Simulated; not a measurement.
**The 3-layer 2H-MoS2 (2H stacking) between two gates**

How do the bands of the 3-layer 2H-MoS2 (2H stacking) follow a displacement field between two gates?

Program: an electronic-structure code. Level of theory: plane-wave DFT, PBE-D3(BJ), built-in PAW (set soft_1); PAW set soft_1, in the first sound run; inputs show where later runs differ. Results are calculated unless marked as measured.

### Step 1. Set-up

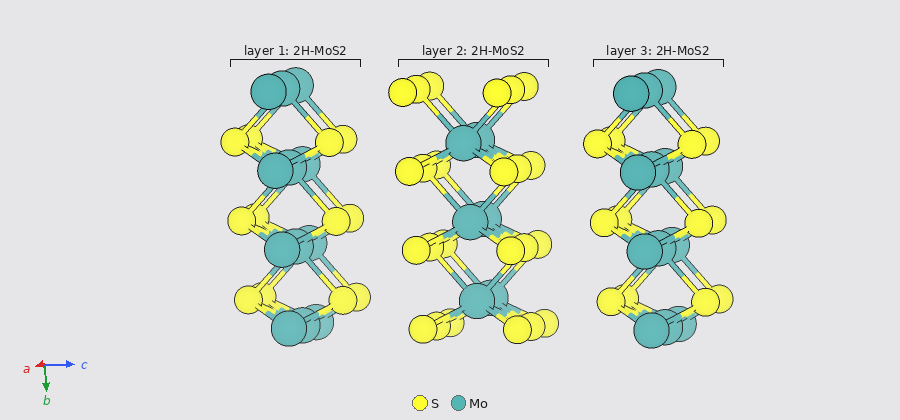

Start, viewed from the side, with the c axis across the page; sulfur yellow, molybdenum teal. 2×3×1 cells are drawn. Bonds to atoms that aren't drawn are left out. Some periodic images of atoms are drawn too.

The cell holds 9 atoms: 6 S and 3 Mo. Cell: a = 3.180 Å, b = 3.180 Å, c = 62.588 Å, α = 90.0°, β = 90.0°, γ = 120.0°. Regions: layer 1: 2H-MoS2, 3 atoms (2 S and 1 Mo); layer 2: 2H-MoS2, 3 atoms (2 S and 1 Mo); layer 3: 2H-MoS2, 3 atoms (2 S and 1 Mo). Vacuum lies along c.

### Step 2. Relaxing the slab

The starting cell is a guess, so the in-plane lattice and the atoms are relaxed first, with the slab cut off from its images along the normal.

input.yaml reads:

```yaml
crystal:
  lattice:
    - [3.18, 0.0, 0.0]
    - [-1.59, 2.753960784, 0.0]
    - [0.0, 0.0, 62.587793216]
  atoms:
    - { symbol: S, position: [0.3333333333, 0.6666666667, 0.3738748212] }
    - { symbol: Mo, position: [0.0, 0.0, 0.399938991] }
    - { symbol: S, position: [0.3333333333, 0.6666666667, 0.4260031608] }
    - { symbol: S, position: [0.0, 0.0, 0.4739358302] }
    - { symbol: Mo, position: [0.3333333333, 0.6666666667, 0.5] }
    - { symbol: S, position: [0.0, 0.0, 0.5260641698] }
    - { symbol: S, position: [0.3333333333, 0.6666666667, 0.5739968392] }
    - { symbol: Mo, position: [0.0, 0.0, 0.600061009] }
    - { symbol: S, position: [0.3333333333, 0.6666666667, 0.6261251788] }
  periodic: [true, true, false]
kpoints:
  mp_grid: { grid: [12, 12, 1] }
hamiltonian:
  xc: pbe
  dispersion: d3bj
  pseudopotentials: { kind: paw, paw: { folder: soft_1 } }
scf:
  occupations: { method: fermi_dirac, width: 0.05 }
  convergence: { dr2_threshold: 1.0e-09 }
relax:
  f_tol: 0.004
  max_steps: 90
  cell: {}
output:
  write_potential: true
  write_density: true
  volumetric_format: npy
```

Launch:

```bash
dft run input.yaml --threads 4 --pin off --max-ram 8192MiB --backend cpu --events-out ev --progress --plain --runs-dir out
```

Numbers of over 12 decimals in the logs are rounded to 6 here.

What it wrote:

```text
Warning: relax.cell: scf.convergence.dr2_threshold = 1e-9 eV is looser than the 1.35336253919e-10 eV advised for a relaxation that steers and ends on the stress (1e-10 eV for each atom of the cell: 9, times the square of relax.cell.stress_2d_tol = 0.05 N/m over 25.8 Å (the atoms' height at the walk's start and 5 Å past either face), 1.939e-2 GPa, over a crystal's default 0.05). What an SCF threshold leaves in a stress goes as its square root, and in the free energy as the threshold itself, and one threshold admits the most on a small cell: [figures from the program's tests cut] Set scf.convergence.dr2_threshold to 1.35336253919e-10 eV or tighter. [rest of the remark cut]
Engine: dft, aarch64-unknown-linux-gnu
Pseudopotentials: kind: paw
Pseudopotential: S, paw, valence charge 6, recommended cutoff 420 eV (normal), soft_1/S.paw
Pseudopotential: Mo, paw, valence charge 14, recommended cutoff 420 eV (normal), soft_1/Mo.paw
Functional definition: PBE
  parameter kappa = 0.804
  parameter beta = 0.066725
  exchange = pbe_x(kappa = kappa, mu = beta*pi^2/3)
  correlation = pbe_c(beta = beta)
Crystal: 9 atoms, lattice volume = 548.119 Å³
Basis set: ecut = 420 eV, 10757 PW (Γ), exchange–correlation on 48×48×864 points (8 copies of the dense FFT grid, shifted against one another)
Bands: 48, of which v1, the nominal top of the filled ones, is band 39 counted from 1 (38 counted from 0)
Symmetry: 12 space group operations
Space group: P-6m2 (ITA 187), of the structure as read, at distance tolerance 8.2e-5 Å
k-points: 19 of 144 (time reversal used)
Non-local potential: S, projectors of the file, l = 0: 2, l = 1: 2, l = 2: 1
Non-local potential: Mo, projectors of the file, l = 0: 3, l = 1: 2, l = 2: 2, l = 3: 1
PAW form: soft (Blöchl's): semilocal exchange-correlation on the pseudo side does not see the compensation charge
PAW one-centre angular grid: S, 110 points (default); XC on 64 Gauss nodes
PAW one-centre angular grid: Mo, 590 points (default); XC on 64 Gauss nodes
Initial density: superposition of atomic densities (neutral atoms: chi_scale 0, normalization atom)
Initial wavefunctions: pseudopotential atomic-orbital guess
Functional: x = pbe(κ = 0.804, μ = 0.219515), c = pbe(β = 0.066725)
SCF iter   1: F=—  HF=-20296.267140 eV  |F-HF|=—  |Δ(HF+E_count)|=         —  Δρ=4.93e-2  dr2=2.21e1  ethr=3.10e-3  ⟨swp⟩=17.8  Hψ=6776  notcnv=0
preconditioner: auto → Resta (q_TF=auto, 1.971 Å⁻¹)  ε∞=2.9  [insulator: Δε(μ)=1.046 eV  Ē_g=8.386 eV  σ=0.050 eV  W_gap=1.00  n_scr=38 (ndim 8)  ℏωp=11.7 eV  f_vac=0.687  D(μ)=0.00/eV (n_scr^D=0)  ε∞_Penn≈2.9  vacuum switching on, ρ_ref=5.1e-3 e/Å³]
SCF iter   2: F=—  HF=-20294.389227 eV  |F-HF|=—  |Δ(HF+E_count)|=    1.88e0  Δρ=3.66e-2  dr2=2.27e1  ethr=3.10e-3  ⟨swp⟩=4.9  Hψ=2981  notcnv=0  defer=35
SCF iter   3: F=—  HF=-20291.838908 eV  |F-HF|=—  |Δ(HF+E_count)|=    2.55e0  Δρ=1.31e-2  dr2=9.28e-1  ethr=3.10e-3  ⟨swp⟩=5.6  Hψ=3034  notcnv=0  defer=20
SCF iter   4: F=—  HF=-20291.638769 eV  |F-HF|=—  |Δ(HF+E_count)|=   2.00e-1  Δρ=3.60e-3  dr2=1.31e-1  ethr=1.19e-3  ⟨swp⟩=3.7  Hψ=2231  notcnv=0  defer=21
SCF iter   5: F=—  HF=-20291.628165 eV  |F-HF|=—  |Δ(HF+E_count)|=   1.06e-2  Δρ=8.93e-4  dr2=6.02e-3  ethr=1.69e-4  ⟨swp⟩=4.0  Hψ=1880  notcnv=0  defer=18
SCF iter   6: F=—  HF=-20291.629914 eV  |F-HF|=—  |Δ(HF+E_count)|=   1.75e-3  Δρ=7.48e-4  dr2=1.77e-2  ethr=7.72e-6  ⟨swp⟩=3.5  Hψ=2155  notcnv=0  defer=18
SCF iter   7: F=—  HF=-20291.628356 eV  |F-HF|=—  |Δ(HF+E_count)|=   1.56e-3  Δρ=2.36e-4  dr2=5.70e-4  ethr=7.72e-6  ⟨swp⟩=2.6  Hψ=1408  notcnv=0  defer=20
SCF iter   8: F=—  HF=-20291.628355 eV  |F-HF|=—  |Δ(HF+E_count)|=   8.26e-7  Δρ=1.50e-4  dr2=4.71e-4  ethr=7.30e-7  ⟨swp⟩=3.0  Hψ=2004  notcnv=0  defer=20
SCF iter   9: F=—  HF=-20291.628302 eV  |F-HF|=—  |Δ(HF+E_count)|=   5.30e-5  Δρ=4.51e-5  dr2=1.93e-5  ethr=6.04e-7  ⟨swp⟩=2.8  Hψ=1459  notcnv=0  defer=20
SCF iter  10: F=—  HF=-20291.628332 eV  |F-HF|=—  |Δ(HF+E_count)|=   3.04e-5  Δρ=1.11e-5  dr2=9.24e-7  ethr=2.48e-8  ⟨swp⟩=3.5  Hψ=2129  notcnv=0  defer=20
SCF iter  11: F=—  HF=-20291.628332 eV  |F-HF|=—  |Δ(HF+E_count)|=   9.48e-7  Δρ=3.29e-6  dr2=4.54e-8  ethr=1.18e-9  ⟨swp⟩=3.4  Hψ=2074  notcnv=0  defer=20
SCF iter  12: F=—  HF=-20291.628332 eV  |F-HF|=—  |Δ(HF+E_count)|=   5.40e-8  Δρ=8.86e-7  dr2=4.93e-9  ethr=5.82e-11  ⟨swp⟩=3.5  Hψ=2078  notcnv=0  defer=20
SCF iter  13: F=-20291.628332 eV  HF=-20291.628332 eV  |F-HF|=5.09e-11  |Δ(HF+E_count)|=   5.01e-9  Δρ=1.82e-7  dr2=2.25e-10  ethr=1.28e-12  ⟨swp⟩=13.5  Hψ=8230  notcnv=0
SCF 1 converged in 13 iterations: F = -20291.628332 eV  dr2 = 2.25e-10
  greatest PAW one-centre occupation: 0.999 electrons in one spin orbital (limit 2), on the Mo atom at site 7 (counted from 0), in its partial waves of l = 0
relax step   1: F+E_penalty+E_count = -20291.62833159 eV  Δ(F+E_penalty+E_count) = +0.000e0 eV  max|allowed force component| = 1.254e0 eV/Å  Δτ_max = 0.0000 Å  P = -11.662 N/m  Ω = 548.119 Å³  fix = [c, alpha, beta]  reactions: c -0.000 N/m  (13 SCF iters, accepted)
Crystal: 9 atoms, lattice volume = 545.446 Å³
Basis set: ecut = 420 eV, 10661 PW (Γ), exchange–correlation on 48×48×864 points (8 copies of the dense FFT grid, shifted against one another)
Initial density: handed on by an earlier stage of this run
Initial wavefunctions: those handed on with the density
iter 1 solved again at ethr=3.14e-4 eV; its pass at ethr=3.10e-3 eV (dr2=2.45e-1 eV) is discarded
SCF iter   1: F=—  HF=-20291.883656 eV  |F-HF|=—  |Δ(HF+E_count)|=         —  Δρ=6.91e-3  dr2=2.77e-1  ethr=3.14e-4  ⟨swp⟩=3.2  Hψ=7110  notcnv=0
eigensolver tolerance schedule calibrated: the retry pair's looser diagonalisation under-reported the residual by θ = 0.11 (0.11/decade); ethr = c·dr2/N_el runs at the constant in force after the calibration composes with the one it found (an armed cap, an earlier calibration), c = 7.7e-2
preconditioner: auto → Resta (q_TF=auto, 1.973 Å⁻¹)  ε∞=3.2  [insulator: Δε(μ)=0.851 eV  Ē_g=7.836 eV  σ=0.050 eV  W_gap=1.00  n_scr=38 (ndim 8)  ℏωp=11.7 eV  f_vac=0.697  D(μ)=0.00/eV (n_scr^D=0)  ε∞_Penn≈3.2  vacuum switching on, ρ_ref=4.5e-3 e/Å³]
SCF iter   2: F=—  HF=-20291.851472 eV  |F-HF|=—  |Δ(HF+E_count)|=   3.22e-2  Δρ=3.78e-3  dr2=1.12e-1  ethr=2.72e-4  ⟨swp⟩=4.9  Hψ=2033  notcnv=0  defer=6
SCF iter   3: F=—  HF=-20291.838640 eV  |F-HF|=—  |Δ(HF+E_count)|=   1.28e-2  Δρ=2.31e-3  dr2=3.27e-2  ethr=1.10e-4  ⟨swp⟩=3.9  Hψ=2027  notcnv=0  defer=14
SCF iter   4: F=—  HF=-20291.835577 eV  |F-HF|=—  |Δ(HF+E_count)|=   3.06e-3  Δρ=9.15e-4  dr2=5.77e-3  ethr=3.22e-5  ⟨swp⟩=2.7  Hψ=1634  notcnv=0  defer=12
[...]
SCF iter   8: F=—  HF=-20291.947395 eV  |F-HF|=—  |Δ(HF+E_count)|=   3.95e-6  Δρ=3.22e-5  dr2=1.19e-5  ethr=2.54e-8  ⟨swp⟩=2.7  Hψ=1556  notcnv=0  defer=26
SCF iter   9: F=—  HF=-20291.947393 eV  |F-HF|=—  |Δ(HF+E_count)|=   2.31e-6  Δρ=1.16e-5  dr2=9.84e-7  ethr=1.52e-8  ⟨swp⟩=3.0  Hψ=1557  notcnv=0  defer=26
SCF iter  10: F=—  HF=-20291.947405 eV  |F-HF|=—  |Δ(HF+E_count)|=   1.26e-5  Δρ=3.02e-6  dr2=6.68e-8  ethr=1.26e-9  ⟨swp⟩=3.2  Hψ=2053  notcnv=0  defer=26
SCF iter  11: F=—  HF=-20291.947405 eV  |F-HF|=—  |Δ(HF+E_count)|=   1.43e-8  Δρ=5.80e-7  dr2=4.46e-9  ethr=8.56e-11  ⟨swp⟩=3.4  Hψ=2088  notcnv=0  defer=26
SCF iter  12: F=-20291.947405 eV  HF=-20291.947405 eV  |F-HF|=1.71e-10  |Δ(HF+E_count)|=   3.09e-9  Δρ=2.18e-7  dr2=6.20e-10  ethr=1.28e-12  ⟨swp⟩=13.3  Hψ=8098  notcnv=0
SCF 3 converged in 12 iterations: F = -20291.947405 eV  dr2 = 6.20e-10
relax step   3: F+E_penalty+E_count = -20291.94740530 eV  Δ(F+E_penalty+E_count) = -1.123e-1 eV  max|allowed force component| = 1.125e-1 eV/Å  Δτ_max = 0.1934 Å  P = +0.770 N/m  Ω = 535.600 Å³  energy of the carried Pulay correction = +6.168e-4 eV  fix = [c, alpha, beta]  reactions: c +0.000 N/m  (12 SCF iters, accepted)
[...]
relax step   4: F+E_penalty+E_count = -20291.95013298 eV  Δ(F+E_penalty+E_count) = -2.728e-3 eV  max|allowed force component| = 7.271e-3 eV/Å  Δτ_max = 0.0390 Å  P = -0.123 N/m  Ω = 538.284 Å³  energy of the carried Pulay correction = +4.834e-4 eV  fix = [c, alpha, beta]  reactions: c -0.000 N/m  (10 SCF iters, accepted)
[...]
relax step   5: F+E_penalty+E_count = -20291.95029226 eV  Δ(F+E_penalty+E_count) = -1.593e-4 eV  max|allowed force component| = 3.694e-3 eV/Å  Δτ_max = 0.0152 Å  P = -0.000 N/m  Ω = 538.178 Å³  energy of the carried Pulay correction = +4.886e-4 eV  fix = [c, alpha, beta]  reactions: c -0.000 N/m  (10 SCF iters, accepted)
Initial wavefunctions: pseudopotential atomic-orbital guess (no wavefunctions were taken with the density)
iter 1 solved again at ethr=4.20e-7 eV; its pass at ethr=3.10e-3 eV (dr2=3.28e-4 eV) is discarded
SCF iter   1: F=—  HF=-20291.949707 eV  |F-HF|=—  |Δ(HF+E_count)|=         —  Δρ=1.43e-5  dr2=2.32e-7  ethr=4.20e-7  ⟨swp⟩=6.5  Hψ=11496  notcnv=0
eigensolver tolerance schedule: the retry pair's looser diagonalisation over-reported the residual by 1413.66 of it (diagonalisation noise at 0.24 of the residual, at the tolerance the schedule requests for it); recorded, not acted on — ethr = c·dr2/N_el stays at c = 1.0e-1
SCF iter   2: F=—  HF=-20291.949764 eV  |F-HF|=—  |Δ(HF+E_count)|=   5.71e-5  Δρ=6.67e-6  dr2=6.90e-8  ethr=2.97e-10  ⟨swp⟩=5.3  Hψ=3391  notcnv=0
SCF iter   3: F=—  HF=-20291.949764 eV  |F-HF|=—  |Δ(HF+E_count)|=   4.48e-8  Δρ=3.21e-6  dr2=1.98e-8  ethr=8.85e-11  ⟨swp⟩=3.6  Hψ=1959  notcnv=0
SCF iter   4: F=—  HF=-20291.949764 eV  |F-HF|=—  |Δ(HF+E_count)|=   1.55e-8  Δρ=1.47e-6  dr2=2.00e-8  ethr=2.53e-11  ⟨swp⟩=3.3  Hψ=2014  notcnv=0
SCF iter   5: F=-20291.949764 eV  HF=-20291.949764 eV  |F-HF|=1.86e-10  |Δ(HF+E_count)|=   1.66e-9  Δρ=2.97e-7  dr2=3.81e-10  ethr=1.28e-12  ⟨swp⟩=15.9  Hψ=9374  notcnv=0
SCF 6 converged in 5 iterations: F = -20291.949764 eV  dr2 = 3.81e-10
relax step   6: F+E_penalty+E_count = -20291.94976397 eV  Δ(F+E_penalty+E_count) = +5.283e-4 eV  max|allowed force component| = 3.789e-3 eV/Å  Δτ_max = 0.0000 Å  P = +0.004 N/m  Ω = 538.178 Å³  fix = [c, alpha, beta]  reactions: c +0.000 N/m  stress off target by 3.50e-3 N/m on what of the cell is left free  SCF on the basis re-selected at this cell (its energy is not comparable with the rows above)  (5 SCF iters)
basis re-selected at this cell: Δ(F+E_penalty+E_count) = +5.283e-4 eV, ΔP = +0.004 N/m vs the last step (what re-selecting the basis moved, of the pressure what is left beyond the Pulay correction that the steps carried, after the strain that the cell walked since its last selection, with what the two solves' SCF thresholds leave and, on support functions, any second-order correction that the steps lacked; it is no m [...]
WARN: The output density's exchange-correlation potential varies sharply where the density is thin. Do not read a vacuum level from v_tot or v_xc, or from such a field of the output density. On a cell that repeats whose density bears no net charge and no dipole along the vacuum's axis use v_es (v_loc + v_h of the components); under efield.dipole_correction with no amplitude use v_es + v_field, which holds any externa [...]
SCF converged after 5 iterations
Free energy (F): -20291.949764 eV
Harris-Foulkes:  -20291.949764 eV  (|F-HF|=1.86e-10)
Internal energy: -20291.949762 eV  (E = F + TS)
E sigma→0 (E₀):  -20291.949763 eV
Entropy (-TS):   -0.000002 eV (-0.000 meV/atom)
Fermi energy:    -4.846893 eV
--- Per-component energies (eV) ---
  E_band       = -1729.105644
  E_kinetic    = 1905.161056
  E_local      = -631909.254817  (includes V_loc(G=0)·N_el)
  E_nonlocal   = 650.721426
  E_hartree    = 314659.233914
  E_xc         = -1064.308016
  E_vxc        = -1158.522486  (∫ρ·V_xc dr)
  E_paw        = -13285.922991  (= ΣΔE_a)
  E_vpaw       = -535.681763  (= ΣTr[D̂ρ^β])
  E_aug_tail   = 0.000133  (compensation charges beyond the density's cutoff)
  E_ewald      = 308755.979733
  E_disp       = -3.560199  (pairwise vdW)
  E_smearing   = -0.000002  (= −TS)
  E_closure    = -0.000000  (closes the sum)
  Σ components = -20291.949764   (vs F -20291.949764, Δ=0.00e0)
--- Forces (eV/Å), atoms counted from 1 ---
  atom   1  S      0.00000000     0.00000000    -0.00135435
  atom   2  Mo    -0.00000000     0.00000000    -0.00133314
  atom   3  S     -0.00000000     0.00000000     0.00378893
  atom   4  S      0.00000000     0.00000000    -0.00337833
  atom   5  Mo     0.00000000    -0.00000000     0.00000000
  atom   6  S      0.00000000     0.00000000     0.00337833
  atom   7  S     -0.00000000     0.00000000    -0.00378893
  atom   8  Mo    -0.00000000     0.00000000     0.00133314
  atom   9  S     -0.00000000     0.00000000     0.00135435
  max |Σ_I F_I| component: 6.94e-17 eV/Å
--- 2D stress c σ (N/m, compression-positive) ---
        0.003505       0.000000      -0.000000
        0.000000       0.003505      -0.000000
       -0.000000      -0.000000       0.000000
  P = ½ c Tr σ = 0.0035 N/m
--- Band table (eV; the first three rows and the last of 19) ---
  k-point 0: bands = [... 35 lower, -6.9562, -6.2677, -5.6329, -5.3027, -3.1154, -3.1154, -3.0952, -3.0952, ... 5 higher]
  k-point 1: bands = [... 35 lower, -6.7047, -6.2702, -5.7282, -5.4926, -3.2241, -3.2130, -3.2016, -3.1275, ... 5 higher]
  k-point 2: bands = [... 35 lower, -6.6845, -6.3789, -6.1185, -6.0473, -3.7000, -3.5629, -3.3859, -3.3566, ... 5 higher]
  k-point 18: bands = [... 35 lower, -8.0089, -6.0097, -5.9350, -5.8676, -4.1469, -4.1366, -4.1356, -3.3404, ... 5 higher]
  the weakly bound empty levels are not read free of the cell's end (no_gap_told)
--- Relaxed structure (5 steps of the walk, 5 accepted, 1 SCFs on fresh bases) ---
  F+E_penalty+E_count = -20291.94976397 eV   max|allowed force component| = 3.789e-3 eV/Å   (the final SCF, on the basis selected at the relaxed cell)
  cell:  # Å, volume = 538.1781 Å³
    - [3.151032, -1.6080201842228649e-18, 0]
    - [-1.575516, 2.728874, 0]
    - [0, 0, 62.587793216]
  atoms:
    - { symbol: S, position: [0.333333, 0.666667, 0.378205] }
    - { symbol: Mo, position: [-1.2074398352055971e-18, -2.1701890401338494e-17, 0.403254] }
    - { symbol: S, position: [0.333333, 0.666667, 0.428276] }
    - { symbol: S, position: [-3.8390622384349434e-19, -2.170189040133853e-17, 0.474990] }
    - { symbol: Mo, position: [0.333333, 0.666667, 0.5] }
    - { symbol: S, position: [3.8390622384480397e-19, -2.170189040133853e-17, 0.525010] }
    - { symbol: S, position: [0.333333, 0.666667, 0.571724] }
    - { symbol: Mo, position: [1.2074398352047651e-18, -2.1701890401338485e-17, 0.596746] }
    - { symbol: S, position: [0.333333, 0.666667, 0.621795] }
```

The job ended after 2.8 min (4 threads of Arm Neoverse N1, shared host; peak memory 1.2 GiB).

Relaxation path:

| step | energy less that of the first step (eV) | largest force component (eV/Å) | volume (Å³) |
| --- | --- | --- | --- |
| 1 | 0.0000 | 1.2535 | 548.12 |
| 2 | -0.2068 | 0.8229 | 545.45 |
| 3 | -0.3191 | 0.1125 | 535.60 |
| 4 | -0.3218 | 0.0073 | 538.28 |
| 5 | -0.3220 | 0.0037 | 538.18 |
| 6* | -0.3214 | 0.0038 | 538.18 |

Relaxation steps marked * repeat the geometry before them on a plane-wave basis chosen anew for their cell, so energy and pressure can jump there.

The run keeps the 12 symmetry operations that it works with, so distortions that break them were not tested.

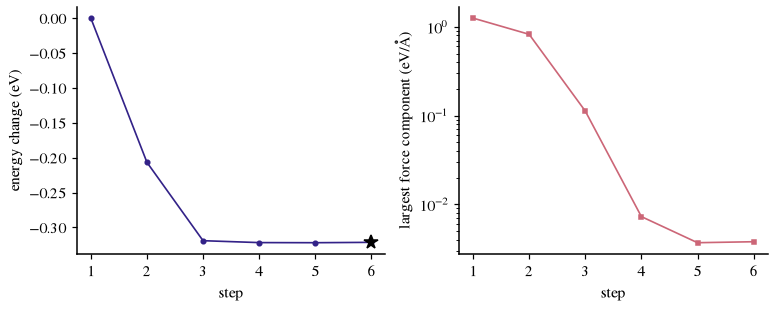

Energy and largest force along the relaxation. Stars mark steps on a basis chosen anew.

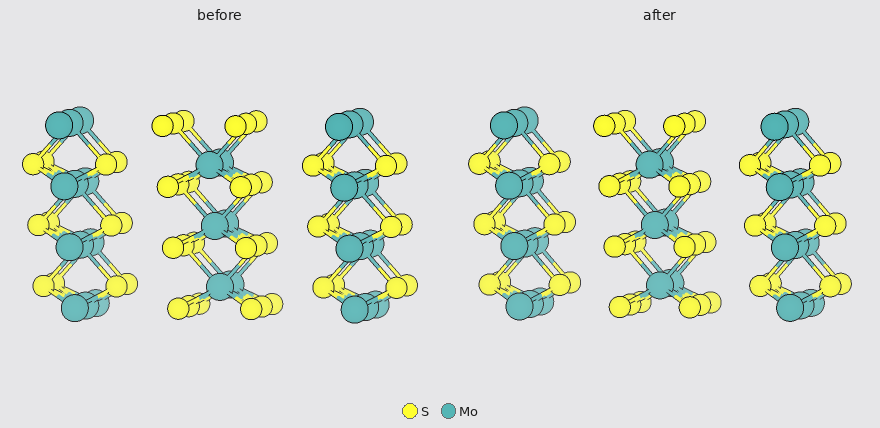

The structure before and after the relaxation, drawn at the same scale. Bonds to atoms that aren't drawn are left out.

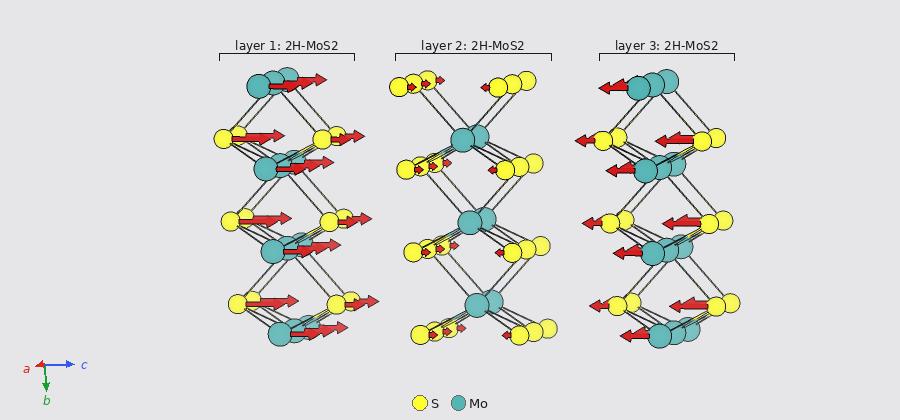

Displacements in the relaxation, exaggerated, measured against the changing cell; the longest in the cell stands for 0.27 Å. Bonds to atoms that aren't drawn are left out. 2×3×1 cells are drawn. Some periodic images of atoms are drawn too.

| cell as run | before | after | change |
| --- | --- | --- | --- |
| a (Å) | 3.180 | 3.151 | -0.9 % |
| b (Å) | 3.180 | 3.151 | -0.9 % |

The atoms that moved most (Å, along periodic axes as changes of fractional coordinates times the final cell, across vacuum about the mean position):

| atom | dx | dy | dz | length |
| --- | --- | --- | --- | --- |
| S1 | 0.000 | 0.000 | 0.271 | 0.271 |
| S9 | 0.000 | 0.000 | -0.271 | 0.271 |
| Mo2 | 0.000 | 0.000 | 0.208 | 0.208 |
| Mo8 | 0.000 | 0.000 | -0.208 | 0.208 |
| S7 | 0.000 | 0.000 | -0.142 | 0.142 |
| S3 | 0.000 | 0.000 | 0.142 | 0.142 |
| S4 | 0.000 | 0.000 | 0.066 | 0.066 |
| S6 | 0.000 | 0.000 | -0.066 | 0.066 |

The relaxed structure:

```cif
data_structure
_symmetry_space_group_name_H-M 'P 1'
_symmetry_Int_Tables_number 1
_cell_length_a 3.1510
_cell_length_b 3.1510
_cell_length_c 62.5878
_cell_angle_alpha 90.000
_cell_angle_beta 90.000
_cell_angle_gamma 120.000
_cell_volume 538.18
loop_
_atom_site_label
_atom_site_type_symbol
_atom_site_fract_x
_atom_site_fract_y
_atom_site_fract_z
_atom_site_occupancy
S1 S 0.33333 0.66667 0.37821 1
Mo2 Mo 0.00000 0.00000 0.40325 1
S3 S 0.33333 0.66667 0.42828 1
S4 S 0.00000 0.00000 0.47499 1
Mo5 Mo 0.33333 0.66667 0.50000 1
S6 S 0.00000 0.00000 0.52501 1
S7 S 0.33333 0.66667 0.57172 1
Mo8 Mo 0.00000 0.00000 0.59675 1
S9 S 0.33333 0.66667 0.62179 1
```

The lattice constant a goes from 3.180 to 3.151 Å.

(Continued in part 2 of 3.)

[Logs are printed without paths, hosts, clocks, repeated set-up lines and the standing remarks that a program may print on its own settings, such as how far it seeks lower states.]

[Hosts, paths, dates, database ids (printed as entryN), source tags and the programs' standing remarks are cut or masked in the printed files.]

[Maps of the electrostatic potential energy from the program leave out the sawtooth potential of an applied field or a dipole correction, so their vacuum need not be flat; planar profiles and work functions include it.]
